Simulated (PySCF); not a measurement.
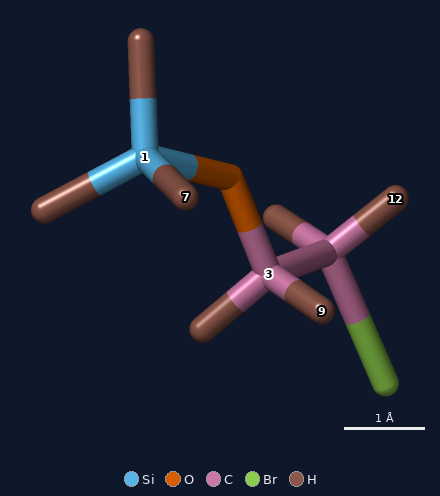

Fig. 1: The input geometry (stick view, seen at a tilt; atoms are numbered from 1 in the order of the input).

C₂H₇BrOSi: excited-state calculation

- system: C₂H₇BrOSi, SMILES [SiH3]OCCBr
- method: TDA PBE0/6-31G, vertical, gas phase, core orbitals frozen in the response (PySCF 2.14.0)

The geometry comes from this level: GFN2-xTB. It belongs to a series of runs on one base structure; here: PBE0/6-31G; 1 states, TDA; guess huckel; conv 1e-06.

Input file:
```
{"job": {"kind": "uv", "xc": "PBE0", "basis": "6-31G", "nstates": 1, "ntriplets": 0, "tda": true, "scf": {"guess": "huckel", "conv": 1e-06}}, "charge": 0, "multiplicity": 1}
Si     2.140102    -0.122507     0.141374
O      0.554985     0.022347     0.476060
C     -0.513701     0.155603    -0.402462
C     -1.800223    -0.018125     0.386960
Br    -3.326504     0.177390    -0.785299
H      2.624618    -0.263569     1.502103
H      2.641384     1.062990    -0.557796
H      2.373382    -1.292368    -0.709861
H     -0.493976     1.147003    -0.874769
H     -0.456848    -0.598842    -1.197951
H     -1.854989    -1.010845     0.831901
H     -1.887031     0.740238     1.163713
```

The first line tells a small driver script what to run in PySCF; the rest is the geometry in Å.

Launch command:
```bash
OMP_NUM_THREADS=1 python <driver script> task.json out
```

The program's output:
```
final grid: 96232 points
cycle   1  E = -3014.0319703892  dE =  2.106e+00  |g| = 4.087e+00  |ddm| = 7.311e+00
cycle   2  E = -3007.7095879438  dE =  6.322e+00  |g| = 4.044e+00  |ddm| = 1.326e+01
cycle   3  E = -3017.3527693444  dE = -9.643e+00  |g| = 1.707e+00  |ddm| = 1.227e+01
cycle   4  E = -3018.1018648006  dE = -7.491e-01  |g| = 6.985e-01  |ddm| = 3.100e+00
cycle   5  E = -3018.1506867891  dE = -4.882e-02  |g| = 4.863e-01  |ddm| = 7.450e-01
cycle   6  E = -3018.2136678514  dE = -6.298e-02  |g| = 1.074e-01  |ddm| = 5.478e-01
cycle   7  E = -3018.2162605977  dE = -2.593e-03  |g| = 5.070e-02  |ddm| = 1.821e-01
cycle   8  E = -3018.2168954484  dE = -6.349e-04  |g| = 9.212e-03  |ddm| = 6.965e-02
cycle   9  E = -3018.2169175556  dE = -2.211e-05  |g| = 1.574e-03  |ddm| = 1.250e-02
cycle  10  E = -3018.2169182869  dE = -7.313e-07  |g| = 3.650e-04  |ddm| = 2.980e-03
converged SCF energy = -3018.2169182869

Static polarisability (au): isotropic 57.283, principal 45.844 48.618 77.388

Singlet excitations
state   eV       nm        f      main configurations
  1   6.5261    190.0   0.00131   H->L 0.82
```

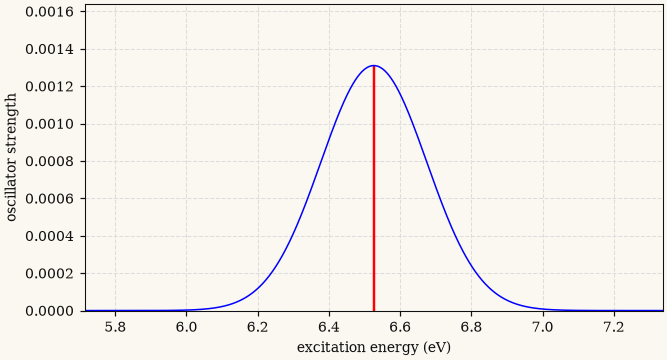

Fig. 2: Computed excitations as sticks (degenerate states added up, dark ones marked on the axis), with a Gaussian envelope of 0.35 eV full width at half maximum, scaled to the tallest. Of the 1 states the lowest lies at 6.53 eV (f = 0.001); the strongest line is at 6.53 eV, or 190 nm (f = 0.001).

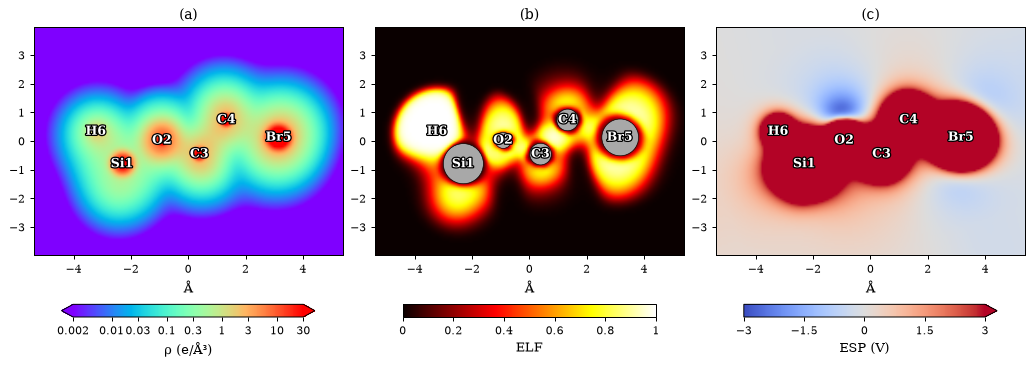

Fig. 3: (a) total electron density; (b) electron localisation function; (c) electrostatic potential on the plane of atoms C3, C4 and Br5. Grey discs, where drawn, cover atomic cores. C–O (1.39 Å): ρ is about 1.9 e/Å³ halfway, with its minimum of 1.7 e/Å³ about 0.5 Å from C; the ELF peaks at about 0.85 between the atoms (a polar covalent bond). C–C (1.52 Å): ρ at the midpoint is about 1.6 e/Å³; the ELF peaks at about 0.95 between the atoms, which marks localised, shared-pair bonding. C–Br (1.93 Å): ρ is about 0.92 e/Å³ halfway; the ELF peaks at about 0.85 between the atoms, which marks a covalent bond. Si–H (1.45 Å): ρ is about 0.73 e/Å³ halfway; the ELF climbs to about 1 towards the hydrogen, as it does in any bond to H.

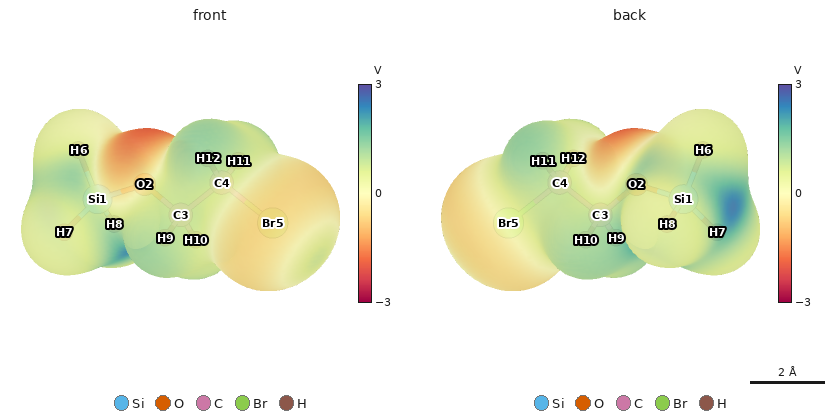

Fig. 4: The electrostatic potential painted on the density surface at 0.004 e/bohr³, seen at a tilt and from behind; the colour scale runs from red (negative) to blue (positive). Its dipole moment is 2.20 D.

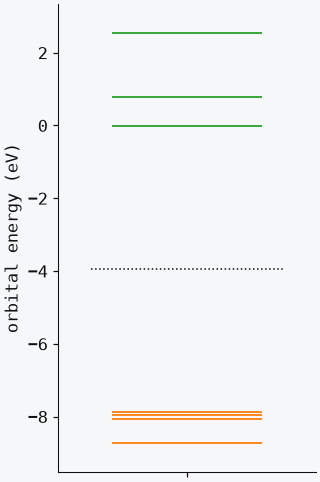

Fig. 5: Orbital energies near the frontier; the dotted line parts filled from empty levels, and levels within 0.02 eV of each other stand side by side. Highest filled −7.88 eV, lowest empty −0.02 eV, 7.86 eV apart.

Key numbers:

```tsv
quantity	value
outcome	converged
total energy	−3018.216918 hartree
HOMO	−7.88 eV
LUMO	−0.02 eV
dipole moment	2.20 D
mean polarisability	57.28 a.u.
lowest excitation	6.53 eV
hardware	1 CPU thread, shared host
wall time	9.1 s
peak memory	0.44 GiB
```

Remarks:

Settings chosen away from the usual ones: PBE0/6-31G; 1 states, TDA; guess huckel; conv 1e-06. Spin–orbit coupling is left out, which matters for the heavy atoms.

Hardware used: one thread of Arm Neoverse V1. The machine was shared with other jobs.
